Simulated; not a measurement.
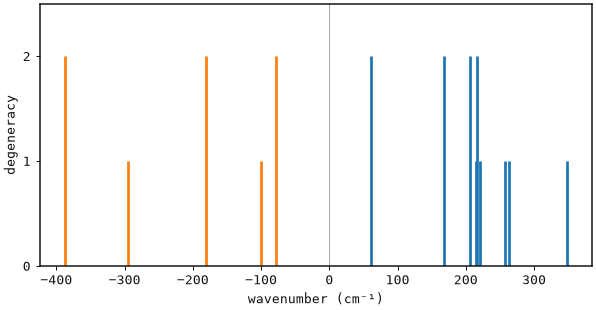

The plot gives the computed zone-centre optical phonon frequencies (the three acoustic modes are left out) for Si₃O, space group P6_322 (No. 182) (cell built by us, not taken from a database). Imaginary frequencies are drawn as negative.

The given structure:
```
Si O
1.0
     6.14059    0.00000    0.00000
    -3.07029    5.31791    0.00000
     0.00000    0.00000    3.46757
Si O
6 2
Direct
  0.35157 0.00000 0.00000
  0.35157 0.35157 0.50000
  0.00000 0.35157 0.00000
  0.64843 0.00000 0.50000
  0.64843 0.64843 0.00000
  0.00000 0.64843 0.50000
  0.33333 0.66667 0.25000
  0.66667 0.33333 0.75000
```

Method: harmonic phonon frequencies at the zone centre with atoms at rest in the given cell, without the long-range term of polar modes, the three translations left out, imaginary frequencies are negative; plane waves with PAW datasets, Γ-centred k mesh. Level: PBE, no spin polarisation.

- wave cutoff: 420 eV
- k mesh: 6×6×10
- occupations: Fermi–Dirac
- smearing width: 0.15 eV
- pressure: 0 GPa
- phonon method: linear response

Q: What do the frequencies say about stability?

A: Eight modes are imaginary, the softest at 387.9i cm⁻¹, so the structure is dynamically unstable.

Q: Where does the highest mode lie?

A: The highest mode lies at 348.4 cm⁻¹.

Q: List the optical modes with their degeneracies.

A: 387.9i (×2), 295.0i, 181.3i (×2), 99.8i, 78.6i (×2), 61.6 (×2), 167.7 (×2), 206.0 (×2), 214.9, 216.4 (×2), 220.1, 257.4, 263.3, 348.4 cm⁻¹.

Caveats: metal sensitive to the k mesh; no spin polarisation, a magnetic state may lie lower.

Time and hardware: the PBE phonon run behind this needed 2.9 min (wall time) on 2 threads of Arm Neoverse V1, with a peak memory of 2 GiB. Launch command: `dft run input.yaml --threads 2 --pin off --max-ram 6144MiB --backend cpu --events-out ev --progress --plain --runs-dir out`. The host was shared, and the program was a development build.
